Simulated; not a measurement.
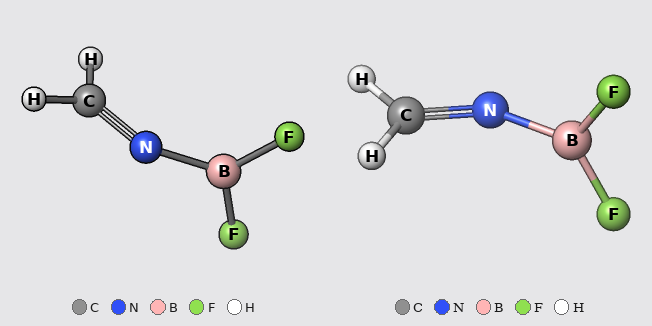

The same structure drawn twice, from different directions.

The computed structure is the end point of a PBE0-D4/def2-TZVP optimisation.

What is the molecular formula?

Answer. CH2BF2N, 7 atoms: 1 carbon, 2 hydrogen, 1 boron, 2 fluorine and 1 nitrogen.

Give the symmetry (Schoenflies symbol).

Answer. Cs.

Describe its rings.

Answer. It has no ring.

How many atoms are distinct by symmetry?

Answer. 6: 1 C, 1 N, 1 B, 2 F, 1 H, 1 H.

More results for the same structure follow; atom numbers are the same in all pictures, views and colours differ.

## Geometry

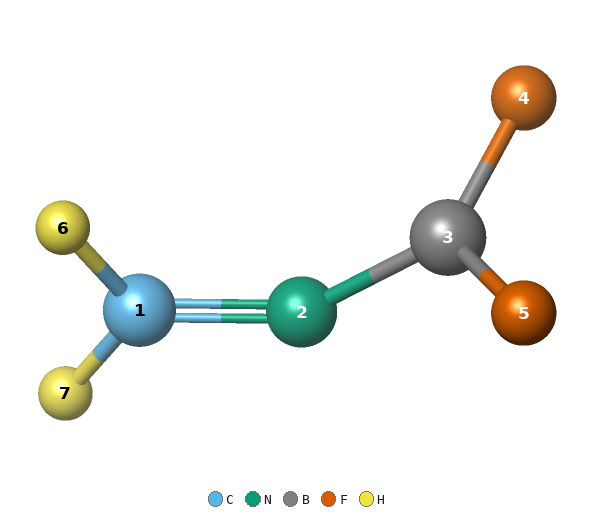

List the bonds and their lengths.

| bond | length (Å) | order |
| --- | --- | --- |
| C1–N2 | 1.246 | double |
| C1–H6 | 1.097 | single |
| C1–H7 | 1.094 | single |
| N2–B3 | 1.401 | single |
| B3–F4 | 1.325 | single |
| B3–F5 | 1.325 | single |

## Electronic properties

Method: RKS r2SCAN-D4/def2-TZVPP.

Give the HOMO energy (Kohn–Sham orbital) at this level.

Answer. −6.79 eV.

Give the LUMO energy (Kohn–Sham orbital) at this level.

Answer. −2.28 eV.

Estimate the dipole moment.

Answer. 2.78 D.

Estimate the dispersion correction.

Answer. −2.5 kJ/mol.

## Vibrations

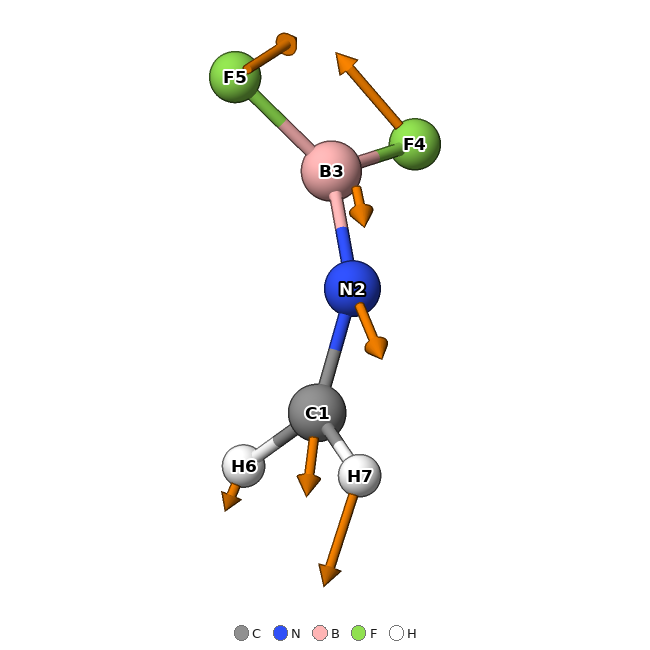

The arrows show one normal mode. Harmonic vibrations computed with RKS PBE0-D4/def2-TZVP at a stationary point of the same level.

Describe the motion.

Answer. Mostly F–B–F bending.

At what wavenumber does it lie?

Answer. 447 cm⁻¹; it is mode 4 of 15 counted from the lowest.

## Charges

The questions are on Mulliken charges. Properties computed with RKS PBE0-D4/def2-TZVP.

Which atom carries the highest charge (most positive or least negative)?

Answer. B3 (0.44 e).

And the lowest?

Answer. F4, F5 (−0.24 e).

List the Mulliken charges.

```
atom  value (e)
  C1      −0.10
  N2      −0.10
  B3       0.44
  F4      −0.24
  F5      −0.24
  H6       0.12
  H7       0.13
```

Mulliken values depend strongly on the basis set and can even reverse the polarity of a bond.

Wall-clock times with 7 atoms in the input: r2SCAN-D4/def2-TZVPP single point, 3.8 s; PBE0-D4/def2-TZVP relaxation, 28 s; PBE0-D4/def2-TZVP vibrational analysis, 74 s. They ran on 2 threads of Arm Neoverse V2. Launch command: `dft run in.yaml --threads 2 --pin off --events-out ev --progress --plain --max-ram 4352MiB`. Each time covers all that its run computed. The hosts were shared, and the program was a development build.
